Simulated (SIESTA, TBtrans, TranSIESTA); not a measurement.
# Transport through two Li(110) faces with their outer planes 4.3 Å apart

How does two Li(110) faces with their outer planes 4.3 Å apart carry current as the voltage rises? The current runs along the third cell vector; the first and last atoms are layers of the leads.

Method: PBE, numerical atomic orbitals (SZP), PseudoDojo norm-conserving files converted to PSML; Green functions with half-infinite leads, in the first sound run; inputs show where later runs differ, in SIESTA 5.4.2, TranSIESTA 5.4.2 and TBtrans 5.4.2.

## (1) Starting point

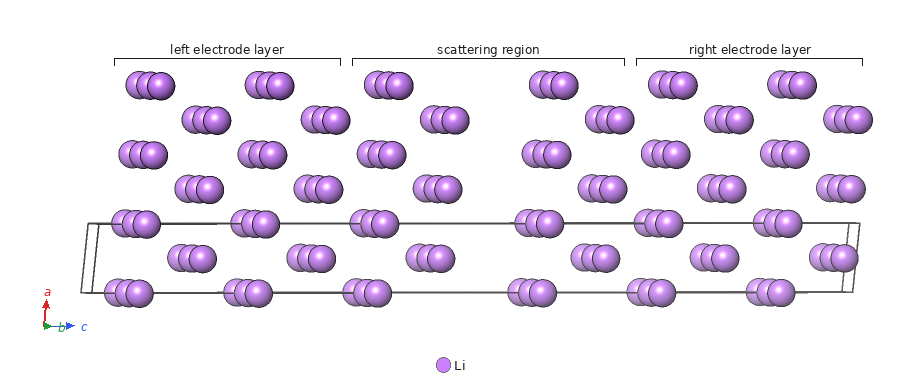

The cell as given, from the side, with the c axis across the page (lithium purple). 3×2×1 cells are drawn. Some periodic images of atoms are drawn too.

The cell holds 12 atoms: 12 Li. Cell: a = 3.440 Å, b = 2.979 Å, c = 31.057 Å, α = 90.0°, β = 90.0°, γ = 54.7°. Regions: left electrode layer, 4 atoms (4 Li); scattering region, 4 atoms (4 Li); right electrode layer, 4 atoms (4 Li). The structure's axis is c.

Structure file:

```xyz
12
Lattice="3.4400 0.0000 0.0000 1.7200 2.4324 0.0000 0.0000 0.0000 31.0569" Properties=species:S:1:pos:R:3 pbc="T T T"
Li    0.0000    0.0000    1.2162
Li    1.7200    0.0000    3.6487
Li    0.0000    0.0000    6.0811
Li    1.7200    0.0000    8.5136
Li    0.0000    0.0000   10.9460
Li    1.7200    0.0000   13.3785
Li    0.0000    0.0000   17.6785
Li    1.7200    0.0000   20.1109
Li    0.0000    0.0000   22.5434
Li    1.7200    0.0000   24.9758
Li    0.0000    0.0000   27.4082
Li    1.7200    0.0000   29.8407
```

## (2) The electrode

First the electrode alone: a periodic run of one principal layer, saved for the self-energies. Its Fermi level is the reference for all that follows.

ELEC.fdf

```
SystemLabel ELEC
NumberOfAtoms 4
NumberOfSpecies 1
%block ChemicalSpeciesLabel
  1 3 Li
%endblock ChemicalSpeciesLabel
LatticeConstant 1.0 Ang
%block LatticeVectors
  3.440000 0.000000 0.000000
  1.720000 2.432447 0.000000
  0.000000 0.000000 9.729789
%endblock LatticeVectors
AtomicCoordinatesFormat Ang
%block AtomicCoordinatesAndAtomicSpecies
  0.000000 0.000000 1.216224 1
  1.720000 0.000000 3.648671 1
  0.000000 0.000000 6.081118 1
  1.720000 0.000000 8.513566 1
%endblock AtomicCoordinatesAndAtomicSpecies
XC.Functional GGA
XC.Authors PBE
PAO.BasisSize SZP
PAO.EnergyShift 0.01 Ry
PAO.SplitNorm 0.15
Mesh.Cutoff 300 Ry
ElectronicTemperature 300 K
Spin non-polarized
MaxSCFIterations 200
SCF.MustConverge true
SCF.DM.Tolerance 0.0001
SCF.H.Tolerance 0.001 eV
SCF.Mixer.Method Pulay
SCF.Mixer.Weight 0.05
SCF.Mixer.History 10
WriteMullikenPop 1
PAO.Polarization.NonPerturbative true
%block kgrid.MonkhorstPack
  8 0 0 0.0
  0 10 0 0.0
  0 0 10 0.0
%endblock kgrid.MonkhorstPack
Diag.ParallelOverK true
TS.HS.Save true
TS.DE.Save true
```

Started as:

```console
$ OMP_NUM_THREADS=1 mpirun -n 4 siesta ELEC.fdf > main.lead.out
```

The program printed:

```text
[set-up: chosen lines alone; mixer, timer, moment and ruler lines and repeats of a warning are left out throughout]
                           *  WELCOME TO SIESTA  *
reinit: Reading from file ELEC.fdf
reinit: System Label: ELEC
Semicore shell(s) with  2 electrons included in the valence for Li
%block PAO.Basis                 # Define Basis set
# WARNING: This information might be incomplete!
Li                    3                    # Species label, number of l-shells
 n=1   0   1                         # n, l, Nzeta
   2.447
   1.000
 n=2   0   1                         # n, l, Nzeta
   8.986
   1.000
 n=2   1   1                         # n, l, Nzeta
   8.986
   1.000
%endblock PAO.Basis
siesta: System type = bulk
initatomlists: Number of atoms, orbitals, and projectors:      4    20    32
redata: Spin configuration                          = none
redata: Mesh Cutoff                                 =   300.0000 Ry
redata: Max. number of SCF Iter                     =      200
Total number of electrons:    12.000000
siesta: k-grid: Number of k-points = 449
Attempting to read DM from file... Failed...
InitMesh: MESH = 30 x 30 x 108 = 97200
InitMesh: Mesh cutoff (required, used) =   300.000   315.296 Ry
[...]
iscf     Eharris(eV)        E_KS(eV)     FreeEng(eV)     dDmax    Ef(eV) dHmax(eV)
   scf:    1     -775.229405     -783.285992     -783.290413  0.929727 -6.032712  0.266340
   scf:    2     -783.286018     -783.286005     -783.290425  0.000080 -6.033353  0.252769
   scf:    3     -783.286262     -783.286134     -783.290528  0.001485 -6.045282  0.000057
   scf:    4     -783.286134     -783.286134     -783.290528  0.000001 -6.045286  0.000075
SCF Convergence by DM+H criterion
max |DM_out - DM_in|         :     0.0000009694
max |H_out - H_in|      (eV) :     0.0000747532
SCF cycle converged after 4 iterations
[...]
siesta: E_KS(eV) =             -783.2861
[...]
Max    0.000001    constrained
[...]
siesta: Final energy (eV):
siesta:  Band Struct. =    -449.800989
siesta:       Kinetic =     571.773589
siesta:       Hartree =     196.359969
siesta:         Edftu =       0.000000
siesta:       Eso     =       0.000000
siesta:    Ext. field =       0.000000
siesta:         Exch. =    -172.067176
siesta:         Corr. =     -10.062480
siesta:     Bulk bias =       0.000000
siesta:   Exch.-corr. =    -182.129656
siesta:  Ion-electron =   -1180.135955
siesta:       Ion-ion =    -189.154082
siesta:       Ekinion =       0.000000
siesta: D3 dispersion =       0.000000
siesta:         Total =    -783.286134
siesta:         Fermi =      -6.045286
[...]
WARNING: BASIS_ENTHALPY and BASIS_HARRIS_ENTHALPY files are deprecated. They will be removed in future releases.
[...]
Mulliken Atomic Populations:
Atom #   charge [q] valence [e]  Species
     1    -0.000000    3.000000  Li
     2    -0.000000    3.000000  Li
     3     0.000000    3.000000  Li
     4     0.000000    3.000000  Li
--------------------
 Total    -0.000000
[...]
Job completed
Job completed
```

The job ended after 3.1 s (4 MPI ranks of AMD EPYC 9R14 (Zen 4), shared host; peak memory 0.72 GiB).

Numbers from this step:

* free energy: -783.2905 eV
* Fermi energy: -6.045 eV
* orbitals: 20
* largest coupling past the next principal layer: 0 eV

SIESTA lists orbital radii in bohr. The longest on the lead's atoms, 8.99 bohr, is 4.76 Å, so two such orbitals overlap up to 9.51 Å; the nearest atoms of layers two apart are 12.28 Å apart. The projectors of the pseudopotentials let the Hamiltonian reach a little farther than the overlap.

The open system couples each principal layer to its neighbours alone. The stored Hamiltonian has no element past the next layer.

## (3) The junction at zero bias

This step: PBE, numerical atomic orbitals (SZP), PseudoDojo norm-conserving files converted to PSML; open system by non-equilibrium Green functions (TranSIESTA 5.4.2).

Now the junction itself. A periodic cycle gives a start, then the density is found from Green functions with open boundaries, summed on a complex contour that starts below the deepest valence shell.

DEV.fdf

```
SystemLabel DEV
NumberOfAtoms 12
NumberOfSpecies 1
%block ChemicalSpeciesLabel
  1 3 Li
%endblock ChemicalSpeciesLabel
LatticeConstant 1.0 Ang
%block LatticeVectors
  3.440000 0.000000 0.000000
  1.720000 2.432447 0.000000
  0.000000 0.000000 31.056921
%endblock LatticeVectors
AtomicCoordinatesFormat Ang
%block AtomicCoordinatesAndAtomicSpecies
  0.000000 0.000000 1.216224 1
  1.720000 0.000000 3.648671 1
  0.000000 0.000000 6.081118 1
  1.720000 0.000000 8.513566 1
  0.000000 0.000000 10.946013 1
  1.720000 0.000000 13.378460 1
  0.000000 0.000000 17.678460 1
  1.720000 0.000000 20.110908 1
  0.000000 0.000000 22.543355 1
  1.720000 0.000000 24.975802 1
  0.000000 0.000000 27.408250 1
  1.720000 0.000000 29.840697 1
%endblock AtomicCoordinatesAndAtomicSpecies
XC.Functional GGA
XC.Authors PBE
PAO.BasisSize SZP
PAO.EnergyShift 0.01 Ry
PAO.SplitNorm 0.15
Mesh.Cutoff 300 Ry
ElectronicTemperature 300 K
Spin non-polarized
MaxSCFIterations 200
SCF.MustConverge true
SCF.DM.Tolerance 0.002
SCF.H.Tolerance 0.03 eV
TS.SCF.DM.Tolerance 0.0001
TS.SCF.H.Tolerance 2.205e-04 Ry
SCF.Mixer.Method Pulay
SCF.Mixer.Weight 0.05
SCF.Mixer.History 10
WriteMullikenPop 1
PAO.Polarization.NonPerturbative true
%block kgrid.MonkhorstPack
  8 0 0 0.0
  0 10 0 0.0
  0 0 2 0.0
%endblock kgrid.MonkhorstPack
%block TS.Elecs
  Left
  Right
%endblock TS.Elecs
%block TS.Elec.Left
  HS ELEC.TSHS
  DM-init bulk
  chemical-potential Left
  semi-inf-direction -A3
  electrode-position 1
  bulk true
  Eta 0.0001 eV
  Out-of-core true
  tbt.Out-of-core false
%endblock TS.Elec.Left
%block TS.Elec.Right
  HS ELEC.TSHS
  DM-init bulk
  chemical-potential Right
  semi-inf-direction +A3
  electrode-position end -1
  bulk true
  Eta 0.0001 eV
  Out-of-core true
  tbt.Out-of-core false
%endblock TS.Elec.Right
%block TS.ChemPots
  Left
  Right
%endblock TS.ChemPots
%block TS.ChemPot.Left
  mu V/2
  contour.eq
    begin
      C-Left
      T-Left
    end
%endblock TS.ChemPot.Left
%block TS.Contour.C-Left
  part circle
  from -70.0 eV + V/2 to -10 kT + V/2
  points 40
  method g-legendre
%endblock TS.Contour.C-Left
%block TS.Contour.T-Left
  part tail
  from prev to inf
  points 10
  method g-fermi
%endblock TS.Contour.T-Left
%block TS.ChemPot.Right
  mu -V/2
  contour.eq
    begin
      C-Right
      T-Right
    end
%endblock TS.ChemPot.Right
%block TS.Contour.C-Right
  part circle
  from -70.0 eV - V/2 to -10 kT - V/2
  points 40
  method g-legendre
%endblock TS.Contour.C-Right
%block TS.Contour.T-Right
  part tail
  from prev to inf
  points 10
  method g-fermi
%endblock TS.Contour.T-Right
TS.Elecs.Neglect.Principal true
TS.Contours.Eq.Pole 2.5 eV
%block TS.Contours.nEq
  neq
%endblock TS.Contours.nEq
%block TS.Contour.nEq.neq
  part line
  from -|V|/2 - 5 kT to |V|/2 + 5 kT
  delta 0.02 eV
  method mid-rule
%endblock TS.Contour.nEq.neq
Diag.ParallelOverK true
SaveElectrostaticPotential true
DM.UseSaveDM true
SolutionMethod transiesta
TS.Voltage 0 eV
TS.SCF.dQ.Converge false
TS.Contours.nEq.Eta 0.005 eV
```

Started as:

```console
$ OMP_NUM_THREADS=1 mpirun -n 4 siesta DEV.fdf > main.scf0.out
```

The program printed:

```text
[set-up: chosen lines alone; mixer, timer, moment and ruler lines and repeats of a warning are left out throughout]
                           *  WELCOME TO SIESTA  *
reinit: Reading from file DEV.fdf
reinit: System Label: DEV
Semicore shell(s) with  2 electrons included in the valence for Li
# WARNING: This information might be incomplete!
siesta: System type = bulk
initatomlists: Number of atoms, orbitals, and projectors:     12    60    96
redata: Spin configuration                          = none
redata: Mesh Cutoff                                 =   300.0000 Ry
redata: Max. number of SCF Iter                     =      200
Total number of electrons:    36.000000
siesta: k-grid: Number of k-points = 93
Electrode: Left has very few k-points in the semi-infinite direction, at least 20 is recommended.
ts: Voltage                                         =    0.0000 Volts
ts: Electronic temperature                          =  300.000000 K
ts: Solution method                                 =    BTD
ts:           >> Electrodes <<
ts: >> Left
ts:   Semi-infinite direction for electrode         = negative wrt. E3
ts:   Chemical shift                                =    0.000000 eV
ts:   Electronic temperature                        =  300.000000 K
ts:   Bulk H, S in electrode region                 =    T
ts: >> Right
ts:   Semi-infinite direction for electrode         = positive wrt. E3
ts:   Chemical shift                                =    0.000000 eV
ts:   Electronic temperature                        =  300.000000 K
ts:   Bulk H, S in electrode region                 =    T
ts:            >> Residual contour <<
ts:    Number of poles                              =   16
ts:          >> Equilibrium contour <<
 Left principal cell is perfect!
 Right principal cell is perfect!
Attempting to read DM, EDM from TSDE file... Failed...
Attempting to read DM from file... Failed...
transiesta: Initialization run using siesta
InitMesh: MESH = 30 x 30 x 324 = 291600
InitMesh: Mesh cutoff (required, used) =   300.000   300.798 Ry
[...]
iscf     Eharris(eV)        E_KS(eV)     FreeEng(eV)     dDmax    Ef(eV) dHmax(eV)
   scf:    1    -2294.448536    -2338.768845    -2338.780265  0.934009 -5.895297 46.677127
   scf:    2    -2035.307604    -2261.354560    -2261.373070  0.091040 -6.893876146.395499
   scf:    3    -2359.198018    -2348.800913    -2348.812409  0.056133 -6.017591  8.503560
   scf:    4    -2349.488343    -2349.291138    -2349.301918  0.008751 -5.990926  1.130209
   scf:    5    -2349.180734    -2349.359243    -2349.370181  0.010100 -6.033913  3.909186
   scf:    6    -2336.652154    -2345.569950    -2345.581306  0.018555 -5.997616 27.742661
   scf:    7    -2340.038839    -2347.920562    -2347.930262  0.026982 -5.993171 18.148511
   scf:    8    -2349.511957    -2348.824309    -2348.834376  0.004988 -6.027919 11.092897
   scf:    9    -2349.059767    -2349.372788    -2349.384308  0.009328 -6.077901  2.924650
   scf:   10    -2349.500866    -2349.444579    -2349.456003  0.002952 -6.056297  1.917249
   scf:   11    -2349.189973    -2349.406266    -2349.417265  0.008771 -6.024584  2.018397
   scf:   12    -2349.248632    -2349.426798    -2349.438286  0.004907 -6.004545  2.561673
   scf:   13    -2349.001959    -2349.253880    -2349.265275  0.003021 -6.026305  6.390083
   scf:   14    -2349.492649    -2349.487678    -2349.499061  0.007089 -6.018765  0.181021
   scf:   15    -2349.484728    -2349.487126    -2349.498476  0.000581 -6.031437  0.509397
   scf:   16    -2349.488156    -2349.487848    -2349.499195  0.000184 -6.028736  0.207567
   scf:   17    -2349.487763    -2349.488145    -2349.499472  0.000529 -6.027962  0.125633
   scf:   18    -2349.488168    -2349.488157    -2349.499485  0.000041 -6.027610  0.107724
   scf:   19    -2349.488222    -2349.488210    -2349.499543  0.000095 -6.027794  0.017001
SCF Convergence by DM+H criterion
max |DM_out - DM_in|         :     0.0000945325
max |H_out - H_in|      (eV) :     0.0170010210
SCF cycle converged after 19 iterations
[...]
*  WELCOME TO TRANSIESTA  *
[...]
transiesta: Initializing bulk DM in electrodes.
[...]
transiesta: Charge distribution, target =     36.00000
Total charge                  [Q]  :     36.00038
Device                        [D]  :     11.59132
Left                          [E1] :    11.57831
Left                 / device [C1] :     0.41538
Right                         [E2] :    11.57831
Right                / device [C2] :     0.41538
Other                         [O]  :      0.42169
Excess charge                [dQ]  :  3.81265E-04
ts-q:         D        E1        C1        E2        C2         dQ
ts-q:    11.692    11.578     0.426    11.578     0.426  0.123E+00
[...]
iscf     Eharris(eV)        E_KS(eV)     FreeEng(eV)     dDmax    Ef(eV) dHmax(eV)
ts-scf:    1    -2474.231491    -2473.740128    -2473.740128  0.006965 -6.027794  4.220152
ts-q:    11.080    11.578     0.288    11.578     0.289 -0.765E+00
ts-scf:    2    -2436.664870    -2463.691160    -2463.691160  0.036062 -6.027794 24.500148
ts-q:    11.601    11.578     0.420    11.578     0.420  0.191E-01
ts-scf:    3    -2479.244926    -2473.087348    -2473.087348  0.031547 -6.027794  0.465404
ts-q:    11.597    11.578     0.418    11.578     0.418  0.125E-01
ts-scf:    4    -2472.953917    -2473.020998    -2473.020998  0.000685 -6.027794  0.311338
ts-q:    11.597    11.578     0.418    11.578     0.418  0.113E-01
ts-scf:    5    -2472.998913    -2473.010005    -2473.010005  0.000131 -6.027794  0.266977
ts-q:    11.531    11.578     0.394    11.578     0.394 -0.102E+00
ts-scf:    6    -2470.521710    -2471.896388    -2471.896388  0.007652 -6.027794  2.662451
ts-q:    11.540    11.578     0.398    11.578     0.398 -0.861E-01
ts-scf:    7    -2472.239730    -2472.056878    -2472.056878  0.001004 -6.027794  2.252251
ts-q:    11.567    11.578     0.406    11.578     0.407 -0.414E-01
ts-scf:    8    -2472.936638    -2472.483364    -2472.483364  0.002921 -6.027794  1.070697
ts-q:    11.580    11.578     0.412    11.578     0.412 -0.184E-01
ts-scf:    9    -2472.944639    -2472.709579    -2472.709579  0.001618 -6.027794  0.490785
mix: Pulay -- inversion failed, > SVD [rank/size] 5 / 8
ts-q:    11.592    11.578     0.415    11.578     0.415  0.773E-03
ts-scf:   10    -2473.073899    -2472.890583    -2472.890583  0.001369 -6.027794  0.002329
ts-q:    11.592    11.578     0.415    11.578     0.415  0.991E-03
ts-scf:   11    -2472.895054    -2472.892795    -2472.892795  0.000018 -6.027794  0.006631
ts-q:    11.591    11.578     0.415    11.578     0.415  0.957E-04
ts-scf:   12    -2472.876358    -2472.884681    -2472.884681  0.000075 -6.027794  0.017864
ts-q:    11.592    11.578     0.415    11.578     0.415  0.667E-03
ts-scf:   13    -2472.895122    -2472.889840    -2472.889840  0.000041 -6.027794  0.002072
SCF Convergence by DM+H criterion
max |DM_out - DM_in|         :     0.0000414927
max |H_out - H_in|      (eV) :     0.0020718247
     Q(TS) - Q(dev)          :     0.0006671586
SCF cycle converged after 13 iterations
[...]
siesta: E_KS(eV) =            -2349.4551
[...]
Max    0.186746    constrained
[...]
Max    0.186746    constrained
[...]
transiesta: Charge distribution, target =     36.00000
Total charge                  [Q]  :     36.00067
Device                        [D]  :     11.59161
Left                          [E1] :    11.57831
Left                 / device [C1] :     0.41537
Right                         [E2] :    11.57831
Right                / device [C2] :     0.41537
Other                         [O]  :      0.42169
Excess charge                [dQ]  :  6.67159E-04
[...]
siesta: Final energy (eV):
siesta:  Band Struct. =   -1351.503606
siesta:       Kinetic =    1713.388514
siesta:       Hartree =     716.957804
siesta:         Edftu =       0.000000
siesta:       Eso     =       0.000000
siesta:    Ext. field =       0.000000
siesta:         Exch. =    -515.517408
siesta:         Corr. =     -30.055740
siesta:     Bulk bias =       0.000000
siesta:   Exch.-corr. =    -545.573148
siesta:  Ion-electron =   -3797.388494
siesta:       Ion-ion =    -436.839802
siesta:       Ekinion =       0.000000
siesta: D3 dispersion =       0.000000
siesta:         Total =   -2349.455127
ts:         E-dN  =       0.000000
ts:     Band Stru =    -451.345157
ts:       Kinetic =     570.946946
ts:      Ion-elec =   -2778.381639
ts:         Total =   -2472.889840
siesta:         Fermi =      -6.027794
siesta: Atomic forces (eV/Ang):
siesta:      1   -0.000000   -0.000000   -0.000101
siesta:      2    0.000000    0.000000    0.000785
siesta:      3   -0.000000   -0.000000   -0.006811
siesta:      4    0.000000    0.000000   -0.005411
siesta:      5    0.000000   -0.000000    0.051151
siesta:      6   -0.000000    0.000000    0.186746
siesta:      7    0.000000    0.000000   -0.186728
siesta:      8   -0.000000   -0.000000   -0.051160
siesta:      9   -0.000000   -0.000000    0.005415
siesta:     10    0.000000    0.000000    0.006823
siesta:     11   -0.000000   -0.000000   -0.000798
siesta:     12   -0.000000   -0.000000    0.000088
siesta: ----------------------------------------
siesta:    Tot   -0.000000    0.000000    0.000001
[...]
WARNING: BASIS_ENTHALPY and BASIS_HARRIS_ENTHALPY files are deprecated. They will be removed in future releases.
[...]
Mulliken Atomic Populations:
Atom #   charge [q] valence [e]  Species
     1    -0.000000    3.000000  Li
     2    -0.000022    3.000022  Li
     3     0.000650    2.999350  Li
     4     0.002528    2.997472  Li
     5     0.006719    2.993281  Li
     6    -0.010209    3.010209  Li
     7    -0.010213    3.010213  Li
     8     0.006721    2.993279  Li
     9     0.002530    2.997470  Li
    10     0.000650    2.999350  Li
    11    -0.000022    3.000022  Li
    12     0.000000    3.000000  Li
--------------------
 Total    -0.000667
[...]
Job completed
Job completed
```

Run time: 19 s. Hardware: 4 MPI ranks; peak memory 0.84 GiB.

This step gave:

```yaml
orbitals: 60
excess_charge_of_the_open_region: 6.67e-4 e
```

The potential energy less E_F, planar mean oscillates, so the rows of the table below give means over windows of 2.49 Å about each position, cut where the curve ends. Its maxima inside the range that stand out by 2 % of the span (Å: eV): 2.4: 1.63, 4.9: 1.63, 7.3: 1.64, 9.8: 1.68, 12.2: 1.72, 15.5: 3.57, 18.9: 1.72, 21.4: 1.68, 23.8: 1.64, 26.2: 1.63, 28.7: 1.63. Its minima: 1.2: -3.50, 3.6: -3.51, 6.0: -3.47, 8.5: -3.46, 11.0: -3.38, 13.4: -3.94, 17.6: -3.94, 20.1: -3.47, 22.5: -3.46, 25.0: -3.48, 27.4: -3.51, 29.8: -3.50.

Electrostatic, planar mean. Table of potential energy less E_F, planar mean by z; means over each step:

```csv
z (Å),"potential energy less E_F, planar mean (eV)"
1.25,-0.498
3.74,-0.494
6.23,-0.487
8.71,-0.452
11.21,-0.439
13.70,-0.559
16.19,1.90
18.68,-0.659
21.17,-0.551
23.66,-0.586
26.15,-0.604
28.64,-0.611
```

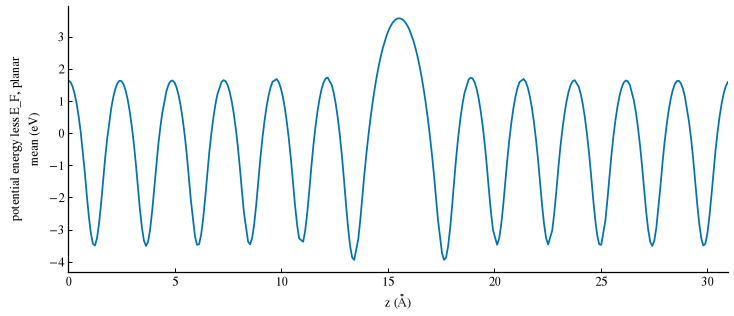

Potential energy less E_F, planar mean, plotted against z.

The open region is not held to a fixed charge; it ends 6.7e-4 electron over neutrality, which is small.

[end of part 1 of 3]

[Logs are printed without paths, hosts, clocks, repeated set-up lines and the standing remarks that a program may print on its own settings, such as how far it seeks lower states.]

[Hosts, paths, dates, database ids (printed as entryN), source tags and the programs' standing remarks are cut or masked in the printed files.]

[The hand estimate by Mott's formula is printed only where it lies within 25 % of the full integral.]
